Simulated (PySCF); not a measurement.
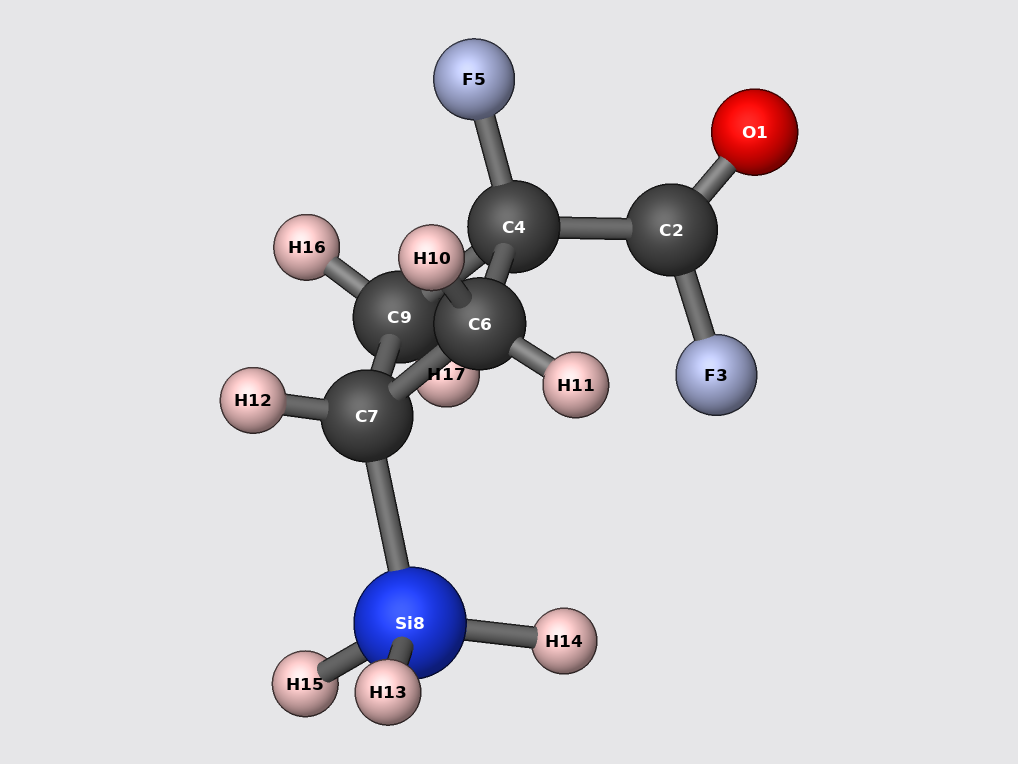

Geometry: an end point of a reaction path computed with GFN2-xTB. Level of theory: GIAO PBE0/pcSseg-1 NMR shielding, non-relativistic, gas phase (PySCF 2.14.0). Principal shieldings σ11 ≤ σ22 ≤ σ33, span Ω = σ33 − σ11, skew κ = 3(σiso − σ22)/Ω.

Question: Which C atom has the most anisotropic shielding?

Answer: C2, with a span of 221 ppm.

Give the shielding tensors of the C atoms.

```tsv
atom	σ11	σ22	σ33	σiso	Ω	κ
C2	−104.5	44.6	116.7	19.0	221.2	−0.35
C4	57.1	81.2	146.0	94.8	88.9	0.46
C6	130.4	147.9	174.0	150.8	43.5	0.20
C7	172.1	177.8	191.8	180.6	19.8	0.42
C9	130.2	147.8	174.2	150.8	44.0	0.20
```

Shieldings and span in ppm.

Time and hardware: the PBE0/pcSseg-1 NMR shielding run behind this (17 atoms in its input) took 83 s of wall time on one thread (processor not recorded).
